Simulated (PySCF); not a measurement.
**C₈H₈O: density, localisation and related maps**

```xyz
17

C     0.7199   -2.2776    1.3974
C     0.7952   -1.2715    0.7458
C     0.8618   -0.1052   -0.0545
C     1.6951    0.8616    0.2361
C     2.5202    1.8181    0.5017
C    -0.1003   -0.0131   -1.2252
C    -1.3861    0.5937   -0.6897
C    -2.3229   -0.3960   -0.0517
O    -1.6076    1.7757   -0.7482
H     0.6661   -3.1501    1.9770
H     3.5182    1.8445    0.0917
H     2.2469    2.6355    1.1510
H    -0.2786   -1.0080   -1.6331
H     0.3182    0.6443   -1.9877
H    -2.7586   -1.0224   -0.8289
H    -1.7745   -1.0397    0.6335
H    -3.1198    0.1222    0.4750
```

Geometry: GFN2-xTB.

Method: PBE0/pcSseg-1, SCF density, gas phase, non-relativistic in PySCF.

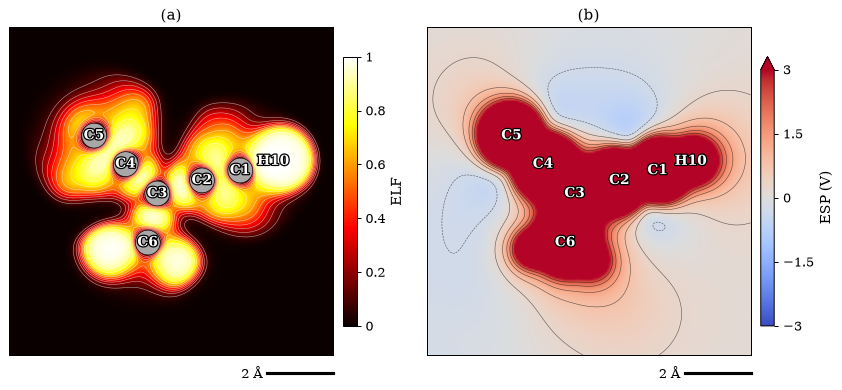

Figure 1. (a) ELF; (b) molecular electrostatic potential on the plane of atoms C2, C3 and C4. Grey discs cover the atomic cores in the ELF map.

What do the fields say about this system?

- The section cuts through C and H sites.
- C–C (1.20 Å): the ELF peaks at about 0.85 between the atoms; a multiple bond.
- C–H (1.05 Å): the ELF climbs to about 1 towards the hydrogen, as it does in any bond to H (an ordinary covalent bond to hydrogen).
- C–C (1.29 Å): the ELF peaks at about 0.90 between the atoms (a short, multiple covalent bond).
- In this plane, outside the dense part of the molecule, the potential is most negative (−0.8 V) near C1.

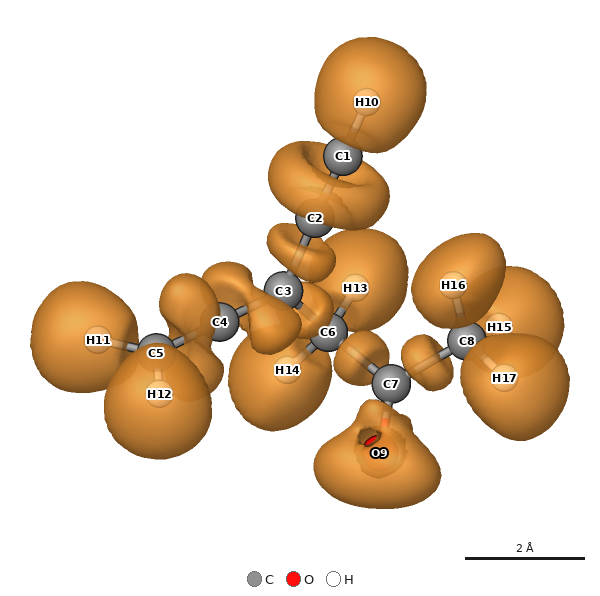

Figure 2. Isosurface of the ELF at 0.75 (orange), seen at an oblique angle. Only the valence region is drawn (cores and ρ < 0.01 e/Å³ removed).

Describe the localisation domains.

The ELF exceeds this value in seven regions between bonded C–C atoms (shared pairs), eight regions around hydrogen nuclei and one region on O in which the atom's valence shell and bonds are merged.


 C–O (1.20 Å): the ELF peaks at about 0.85 between the atoms; a short, multiple covalent bond.

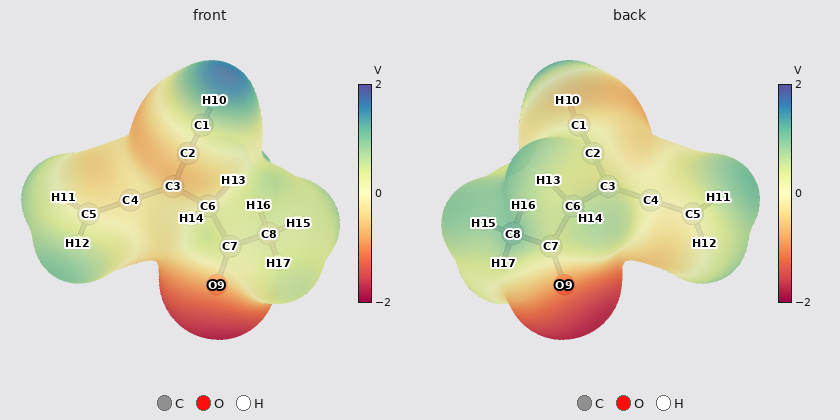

Figure 3. The electrostatic potential painted on the density surface at 0.002 e/bohr³, seen from the front and from behind; the colour scale runs from red (negative) to blue (positive).

Which sites attract a positive test charge, and which a negative one?

A positive charge is drawn to the negative regions and a negative charge to the positive ones. The most negative region (about −1.7 V, or −39 kcal/mol for a unit charge) lies over O9, the most positive (about +1.7 V, or +39 kcal/mol for a unit charge) over H10. O9 is a likely acceptor of a hydrogen bond.

What dipole moment does the calculation give?

Its dipole moment is 2.24 D.

Run time: the PBE0/pcSseg-1 NMR shielding run behind this (17 atoms in its input) needed 20 s of wall time on one thread of AMD EPYC 9R45, with a peak memory of 0.93 GiB. The host was shared, so the time is rough.
